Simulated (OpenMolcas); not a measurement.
**SiF2: single-point calculation**

The run: single-point calculation of SiF2. Method and program: CASPT2/ANO-RCC-VDZ, DKH2 (OpenMolcas 26.06).

The geometry comes from this level: PBE0-D4/def2-TZVP.

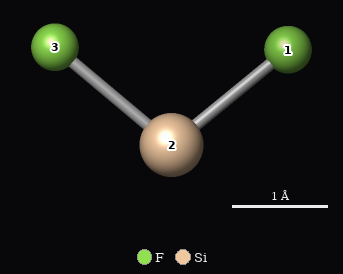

Figure 1. The input geometry (ball-and-stick view, seen on its broad side; atoms are numbered from 1 in the order of the input).

**Input file**
```
>>> EXPORT MOLCAS_PRINT=2

&GATEWAY
  Coord
  3
  bohr
  F      0.31426145     2.35611053     0.43350317
  Si    -1.12419807    -0.08768329    -0.62379859
  F      0.80993662    -2.26842724     0.19029542
  Basis=ANO-RCC-VDZ
  Group=NoSym
  RICD

&SEWARD

&RASSCF
  FileOrb=$CurrDir/step2.RasOrb
  Spin=1
  Nactel=18 0 0
  Inactive=7
  Ras2=12
  OrbListing=Nothing
  OrbAppear=Compact

&CASPT2
  Sig2=0.1
```

Hardware: 1 thread of Arm Neoverse V2, 24 GiB of memory available, shared host.

Launch command:
```bash
export MOLCAS_MEM=1860
pymolcas step3.input > step3.log
```

**The program's output**
```
--- Start Module: gateway ---

                                              &GATEWAY

                       available to each process: 1.9 GB of memory, 1 thread

++    Symmetry information:
      ---------------------

                    Character Table for C1

                             E
                    a        1  x, y, xy, Rz, z, xz, Ry, yz, Rx, I
--

++    Basis set information:
      ----------------------

      Basis set label: F.ANO-RCC...3S2P.

      Electronic valence basis set:
      ------------------
      Associated Effective Charge   9.000000 au
      Associated Actual Charge      9.000000 au
      Nuclear Model: Point charge

      Shell  nPrim  nBasis  Cartesian Spherical Contaminant
         s      14       3        X
         p       9       2        X

      Basis set label: SI.ANO-RCC...4S3P.

      Electronic valence basis set:
      ------------------
      Associated Effective Charge  14.000000 au
      Associated Actual Charge     14.000000 au
      Nuclear Model: Point charge

      Shell  nPrim  nBasis  Cartesian Spherical Contaminant
         s      17       4        X
         p      12       3        X

      Basis set label: F.ANO-RCC...3S2P.

      Electronic valence basis set:
      ------------------
      Associated Effective Charge   9.000000 au
      Associated Actual Charge      9.000000 au
      Nuclear Model: Point charge

      Shell  nPrim  nBasis  Cartesian Spherical Contaminant
         s      14       3        X
         p       9       2        X
--

++    Molecular structure info:
      -------------------------

                    ************************************************
                    **** Cartesian Coordinates / bohr, angstrom ****
                    ************************************************

     Center  Label                x              y              z                     x              y              z
        1      F1               0.314261       2.356111       0.433503              0.166300       1.246800       0.229400
        2      SI2             -1.124198      -0.087683      -0.623799             -0.594900      -0.046400      -0.330100
        3      F3               0.809937      -2.268427       0.190295              0.428600      -1.200400       0.100700

                    ***************************************
                    *    InterNuclear Distances / bohr    *
                    ***************************************

               1 F1            2 SI2           3 F3
    1 F1       0.000000
    2 SI2      3.026414        0.000000
    3 F3       4.657381        3.026429        0.000000

                    *******************************************
                    *    InterNuclear Distances / angstrom    *
                    *******************************************

               1 F1            2 SI2           3 F3
    1 F1       0.000000
    2 SI2      1.601509        0.000000
    3 F3       2.464580        1.601517        0.000000
--

            Nuclear Potential Energy            100.65841376 au

--- Stop Module: gateway /rc=_RC_ALL_IS_WELL_ ---

--- Start Module: seward ---

                                              &SEWARD

                       available to each process: 1.9 GB of memory, 1 thread

               SEWARD will generate:
                  Multipole Moment integrals up to order  2
                  Kinetic Energy integrals
                  Nuclear Attraction integrals (point charge)
                  One-Electron Hamiltonian integrals
                  Velocity integrals
                  Relativistic Douglas-Kroll-Hess integrals:
                    - Parametrization         : EXP
                    - DKH order of Hamiltonian: 2
                    - DKH order of Properties : 0
                         - multipole moment operators
                         - electric potential operators
                         - contact operators
                  Orbital angular momentum around ( -0.1530  -0.0119  -0.0849 )
                  Velocity quadrupole around ( -0.1530  -0.0119  -0.0849 )
                  Atomic mean-field integrals
                  RI decomposed two-electron repulsion integrals stored Cholesky style
                   - acCD auxiliary basis
                   - CD Threshold:   1.00E-04

                   Integrals are discarded if absolute value <: 1.00E-14
                   Integral cutoff threshold is set to       <: 1.00E-16

            Nuclear Potential Energy            100.65841376 au

      Basis set specifications :
      Symmetry species         a
      Basis functions           31

--- Stop Module: seward /rc=_RC_ALL_IS_WELL_ ---
--- Module seward spent 1 second ---

--- Start Module: rasscf ---

                                              &RASSCF

                       available to each process: 1.9 GB of memory, 1 thread

      Header of the ONEINT file:
      --------------------------

      OrdInt status: non-squared

      Cartesian coordinates in angstrom:
      -----------------------------------------------------
      No.  Label        X            Y            Z
      -----------------------------------------------------
       1   F1         0.16630000   1.24680000   0.22940000
       2   SI2       -0.59490000  -0.04640000  -0.33010000
       3   F3         0.42860000  -1.20040000   0.10070000
      -----------------------------------------------------
      Nuclear repulsion energy =  100.65841376

++    Wave function specifications:
      -----------------------------

      Number of closed shell electrons          14
      Number of electrons in active shells      18
      Max number of holes in RAS1 space          0
      Max nr of electrons in RAS3 space          0
      Number of inactive orbitals                7
      Number of active orbitals                 12
      Number of secondary orbitals              12
      Spin quantum number                      0.0
      State symmetry                             1
--

++    Orbital specifications:
      -----------------------

      Symmetry species                           1
                                                 a
      Frozen orbitals                            0
      Inactive orbitals                          7
      Active orbitals                           12
      RAS1 orbitals                              0
      RAS2 orbitals                             12
      RAS3 orbitals                              0
      Secondary orbitals                        12
      Deleted orbitals                           0
      Number of basis functions                 31
--

++    CI expansion specifications:
      ----------------------------

      Number of CSFs                         15730
      Number of spin combinations            24310
      Number of determinants                 48400
      Number of root(s) required                 1
      Root chosen for geometry opt.              1
      CI root used                               1

      highest root included in the CI            1
      max. size of the explicit Hamiltonian    200
--

++    Optimization specifications:
      ----------------------------

      RASSCF algorithm: LK RI/DF
      Maximum number of macro iterations       200
      Maximum number of SX iterations          100
      Threshold for RASSCF energy            1.000E-08
      Threshold for max MO rotation          1.000E-01
      Threshold for max BLB element          1.000E-04
      Level shift parameter                  5.000E-01
      Make Quasi-Newton update
--

      The MO-coefficients are taken from the file:
      step2.RasOrb
      Title: RASSCF average (pseudo-natural) orbitals

      Total molecular charge    0.00

      ************************************************************************************************************************
      *                                            Wave function control section                                             *
      ************************************************************************************************************************

                                         RASSCF iterations: Energy and convergence statistics
                                         ----------------------------------------------------

          iter iter root      energy       change     param      element    value   shift minimum  type update hh:mm:ss
 Nr of preliminary CI iterations:   5
        1   1    6    1  -488.73885780    0.00E+00   5.21E-04    2  19 1  2.07E-03*  0.00   0.00    SX    NO    0:00:01
        2   1    5    1  -488.73885804   -2.37E-07*  2.24E-04    2  19 1  4.89E-05   0.00   0.00    SX    NO    0:00:00
        3   2    6    1  -488.73886674   -8.70E-06* -2.08E-04    2  19 1 -9.36E-04*  0.00   0.00    SX    NO    0:00:00
        4   6    6    1  -488.73886945   -2.71E-06*  3.10E-04    2  19 1 -1.00E-03*  0.00   0.00    SX    NO    0:00:01
        5   3    5    1  -488.73886953   -8.11E-08* -1.89E-04    2  19 1 -1.41E-04*  0.00   1.27    QN   YES    0:00:00
        6   3    4    1  -488.73886954   -7.77E-09  -6.46E-05    2  19 1  4.32E-05   0.00   1.15    QN   YES    0:00:00
      Convergence after  6 iterations
        7   1    4    1  -488.73886954   -5.64E-10  -6.46E-05    2  19 1  2.47E-05   0.00   1.15    QN   YES    0:00:00

      ************************************************************************************************************************
                                                      Wave function printout:
                       occupation of active orbitals, and spin coupling of open shells (u,d: Spin up or down)
      ************************************************************************************************************************

      Note: transformation to natural orbitals
      has been made, which may change the order of the CSFs.

      printout of CI-coefficients larger than  0.05 for root  1
      energy=    -488.738870
      conf/sym  111111111111     Coeff  Weight
             1  222222222000   0.97961 0.95964
            62  222222uu2d0d  -0.05874 0.00345
           816  22u222u22dd0  -0.05014 0.00251
           863  22u2222d20ud   0.06569 0.00431

      Natural orbitals and occupation numbers for root  1
      sym 1:   1.999788   1.999788   1.979671   1.994910   1.996737   1.989002   1.984002   1.978546   1.994353   0.028891
               0.025419   0.028895

      ************************************************************************************************************************
      *                                                    Final results                                                     *
      ************************************************************************************************************************

++    Final optimization conditions:
      ------------------------------

      Average CI energy                            -488.73886954
      RASSCF energy for state  1                   -488.73886954
      Super-CI energy                                -0.00000000
      RASSCF energy change                            0.00000000
      Max change in MO coefficients              -5.697E-05
      Max non-diagonal density matrix element    -6.459E-05
      Maximum BLB matrix element                  2.469E-05
      (orbital pair   2,  19 in symmetry   1)
      Norm of electronic gradient            2.957E-05
--

      Final state energy(ies):
      ------------------------

::    RASSCF root number  1 Total energy:   -488.73886954
      Von Neumann Entropy (Root   1) =  0.31645

      Mulliken population analysis for root number:  1
      -----------------------------------------------

++    Molecular charges:
      ------------------

      Mulliken charges per centre
      ---------------------------

                F1      SI2     F3
      Total    9.5488 12.9024  9.5488

      N-E     -0.5488  1.0976 -0.5488

      Total electronic charge=   32.000000

      Total            charge=   -0.000000
--

      Expectation values of various properties for root number:  1
      -----------------------------------------------------------

++    Molecular properties:
      ---------------------

      Charge (e):
                      =   -0.0000
      Dipole Moment (debye):
      Origin of the operator (angstrom)=   -0.0810   -0.0063   -0.0449
                   X= -1.6626E+00               Y= -1.2968E-01               Z= -9.2254E-01           Total=  1.9058E+00
      Quadrupole Moment (debye*angstrom):
      Origin of the operator (angstrom)=   -0.0810   -0.0063   -0.0449
                  XX= -2.4235E+01              XY=  5.8404E-01              XZ= -2.3609E+00              YY= -2.8430E+01
                  YZ= -6.4071E-01              ZZ= -2.1155E+01
      In traceless form (debye*angstrom)
                  XX=  5.5703E-01              XY=  8.7606E-01              XZ= -3.5413E+00              YY= -5.7346E+00
                  YZ= -9.6106E-01              ZZ=  5.1776E+00
--

      LoProp population analysis for root number:  1
      -----------------------------------------------

++    LoProp analysis:
      ----------------

++    Static properties:
      ------------------

      LoProp Charges per center

                   F1       SI2      F3
      Nuclear      9.0000  14.0000   9.0000
      Electronic  -9.4583 -13.0835  -9.4583

      Total       -0.4583   0.9165  -0.4583
--

      Natural Bond Order analysis for root number:  1

++    Natural Bond Order analysis
      ---------------------------
      Based on LoProp computed density
      -------------------------------------------------------------------------------------
      Atom A       Atom B       Bond Order
      -------------------------------------------------------------------------------------
      NBO located      1.000 non-bonded electrons on atom F1
      NBO located      0.993 non-bonded electrons on atom F1
      NBO located      0.984 non-bonded electrons on atom F1
      NBO located      0.989 non-bonded electrons on atom SI2
      NBO located      1.000 non-bonded electrons on atom SI2
      NBO located      0.999 non-bonded electrons on atom SI2
      NBO located      0.998 non-bonded electrons on atom SI2
      NBO located      0.997 non-bonded electrons on atom SI2
      NBO located      1.000 non-bonded electrons on atom F3
      NBO located      0.994 non-bonded electrons on atom F3
      NBO located      0.984 non-bonded electrons on atom F3
      The remaining    5.080 electrons are to be considered as diffuse
--

--

      Average orbitals are written to the RASORB file
      Natural orbitals for root   1 are written to the RASORB.1 file
      Spin density orbitals for root   1 are written to the SPDORB.1 file

--- Stop Module: rasscf /rc=_RC_ALL_IS_WELL_ ---
--- Module rasscf spent 6 seconds ---

--- Start Module: caspt2 ---

                                              &CASPT2

                       available to each process: 1.9 GB of memory, 1 thread

++    Wave function specifications:
      -----------------------------

      Number of closed shell electrons           6
      Number of electrons in active shells      18
      Max number of holes in RAS1 space          0
      Max number of electrons in RAS3 space      0
      Number of inactive orbitals                3
      Number of active orbitals                 12
      Number of secondary orbitals              12
      Spin quantum number                      0.0
      State symmetry                             1
      Number of CSFs                         15730
      Number of CASSCF root(s) available         1
      CASPT2 state passed to geometry opt.       1
      A file JOBMIX will be created
      This is a CASSCF or RASSCF reference function
--

++    Orbital specifications:
      -----------------------

      Symmetry species                           1
                                                 a
      Frozen orbitals                            4
      Inactive orbitals                          3
      Active orbitals                           12
      Secondary orbitals                        12
      Deleted orbitals                           0
      Number of basis functions                 31
--

++    CASPT2 specifications:
      ----------------------

      Type of calculation                        SS-CASPT2
      Fock operator                              state-specific
      IPEA shift                                 0.25
      Real shift                                 0.00
      Imaginary shift                            0.00
      Sigma^2 regularizer                        0.10
      The input orbitals will be transformed to quasi-canonical
--

--------------------------------------------------------------------------------
 Estimated memory requirements:
  POLY3 :                  4015798
  RHS:                      294388
  SIGMA :                   332944
  PRPCTL:                        0
 Available workspace:    232398243

++ CASPT2 computation for group   1

********************************************************************************
 Multi-State initialization phase begins for group   1
--------------------------------------------------------------------------------
********************************************************************************
 Compute H0 matrices for state    1
--------------------------------------------------------------------------------
--------------------------------------------------------------------------------
 H0 matrices have been computed.

********************************************************************************
  CASPT2 EQUATION SOLUTION
--------------------------------------------------------------------------------

  Total nr of CASPT2 parameters:
   Before reduction:       54540
   After  reduction:       54324

 Variance of |WF0>:       0.7048273726

 The contributions to the second order correlation energy in atomic units.
-----------------------------------------------------------------------------------------------------------------------------
  IT.      VJTU        VJTI        ATVX        AIVX        VJAI        BVAT        BJAT        BJAI        TOTAL       RNORM
-----------------------------------------------------------------------------------------------------------------------------
   1    -0.000043   -0.000508   -0.106900   -0.000429   -0.001460   -0.084117   -0.000281   -0.001047   -0.194785    0.011460
   2    -0.000043   -0.000511   -0.108732   -0.000429   -0.001464   -0.084298   -0.000281   -0.001048   -0.196806    0.001774
   3    -0.000043   -0.000510   -0.108697   -0.000428   -0.001463   -0.084360   -0.000281   -0.001048   -0.196830    0.000346
   4    -0.000043   -0.000510   -0.108662   -0.000428   -0.001463   -0.084360   -0.000281   -0.001048   -0.196796    0.000055
   5    -0.000043   -0.000510   -0.108662   -0.000428   -0.001463   -0.084360   -0.000281   -0.001048   -0.196795    0.000010
   6    -0.000043   -0.000510   -0.108662   -0.000428   -0.001463   -0.084360   -0.000281   -0.001048   -0.196795    0.000002
-----------------------------------------------------------------------------------------------------------------------------

  FINAL CASPT2 RESULT:

      Reference energy:        -488.7388695390
      E2 (Non-variational):      -0.1967954475
      Shift correction:           0.0000000122
      E2 (Variational):          -0.1967954353
      Total energy:            -488.9356649743
      Residual norm:              0.0000002157
      Reference weight:           0.93975

      Contributions to the CASPT2 correlation energy
      Active & Virtual Only:         -0.1930218330
      One Inactive Excited:          -0.0007526818
      Two Inactive Excited:          -0.0030209327

++ Denominators, etc.
--------------------------------------------------------------------------------------------------------------
 Report on small energy denominators, large coefficients, and large energy contributions.
CASE  SYMM ACTIVE-MIX  NON-ACTIVE INDICES          DENOMINATOR     RHS VALUE       COEFFICIENT     CONTRIBUTION
ATVX     1  Mu1.0008  Se1.024                       1.64902052      0.05465311     -0.04187286     -0.00228848
ATVX     1  Mu1.0049  Se1.027                       2.43556332      0.13516753     -0.05363275     -0.00724941
ATVX     1  Mu1.0116  Se1.027                       2.63740465     -0.07198258      0.02672587     -0.00192380
ATVX     1  Mu1.0139  Se1.027                       2.71846401      0.07016350     -0.02534060     -0.00177799
ATVX     1  Mu1.0050  Se1.029                       2.73997707     -0.07678326      0.02685040     -0.00206166
ATVX     1  Mu1.0140  Se1.029                       3.02415066     -0.08352941      0.02702151     -0.00225709
BVATP    1  Mu1.0001  Se1.024 Se1.024               1.91167114      0.03105718     -0.02771633     -0.00086079
BVATP    1  Mu1.0014  Se1.029 Se1.025               3.11186700     -0.08549647      0.02635744     -0.00225347
BVATM    1  Mu1.0007  Se1.029 Se1.027               3.19029972     -0.08055013      0.02520096     -0.00202994
--

   (Skipping property calculation,
    use PROP keyword to activate)
--

  Total CASPT2 energies:
::    CASPT2 Root  1     Total energy:   -488.93566497

  A NEW JOBIPH FILE NAMED 'JOBMIX' IS PREPARED.
********************************************************************************
--- Stop Module: caspt2 /rc=_RC_ALL_IS_WELL_ ---
--- Module caspt2 spent 31 seconds ---

.##################.
.# Happy landing! #.
.##################.

    Timing: Wall=39.48 User=37.38 System=0.89
```

**Summary**

```csv
quantity,value
outcome,converged
total energy,−488.935665 hartree
CASSCF energy,−488.738870 hartree
basis functions,31
wall time,40 s
peak memory,0.098 GiB
```
